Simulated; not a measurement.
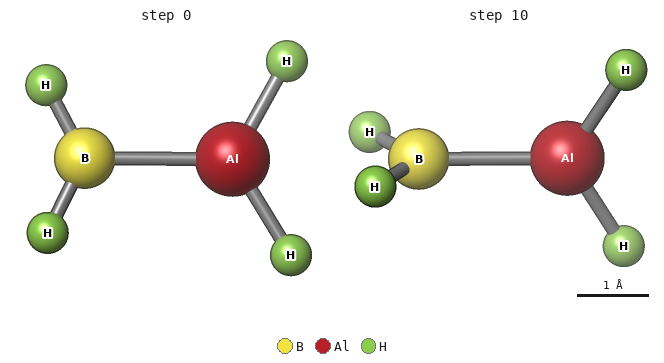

The structure of AlBH4 before (left) and after (right) a relaxation, at one scale.

Style: ball-and-stick. Shown face on.

The run was meant to prepare an end point of a later path (hydrogen shift) calculation, from a guessed geometry; whether the relaxed structure still is that end point isn't judged here.

The calculation used RKS B3LYP-D4/def2-SVP.

Input file:
```yaml
crystal:
  periodic: [false, false, false]
  atoms:
    - { symbol: B, position_ang: [0.0062, -1.1516, 0.0457] }
    - { symbol: Al, position_ang: [0.0189, 0.9532, -0.037] }
    - { symbol: H, position_ang: [-0.9144, -1.6482, 0.649] }
    - { symbol: H, position_ang: [0.834, -1.7321, -0.5585] }
    - { symbol: H, position_ang: [1.1597, 1.6829, -0.9043] }
    - { symbol: H, position_ang: [-1.0624, 1.8317, 0.7589] }
basis:
  gaussian: { orbitals: def2-SVP }
hamiltonian:
  xc: b3lyp
  dispersion: d4
relax:
  f_tol: 0.02
  max_steps: 50
```

Launched with:
```bash
dft run input.yaml --threads 1 --pin off --max-ram 2048MiB --backend cpu --events-out ev --progress --plain --runs-dir out
```

Describe what moved and what it gained.

After 9 accepted moves (10 points after the start) the energy has fallen by 0.287 eV. The largest force component goes from 0.78 to 0.0071 eV/Å. The line search rejected the trial step at point 9 of the run, counted from 0. H4 moves most after the best rigid fit: 1.04 Å. By element the largest moves are H 1.04 Å, Al 0.04 Å, B 0.04 Å. Near-neighbour distances that change, for instance: B1–H4 1.178 → 1.212 Å, Al2–H5 1.608 → 1.594 Å, B1–Al2 2.106 → 2.117 Å, Al2–H6 1.605 → 1.594 Å. Among the angles between lasting bonds that change: H3–B1–H4 126.1° → 114.3°, Al2–B1–H3 115.8° → 123.0°, Al2–B1–H4 117.9° → 122.8°. Among other motions, groups turn about B1–Al2 by about 90°. The run took 26 s on 1 thread of Intel(R) Xeon(R) Processor @ 2.50GHz (Skylake/Cascade Lake) (shared host), peak memory 0.12 GiB.
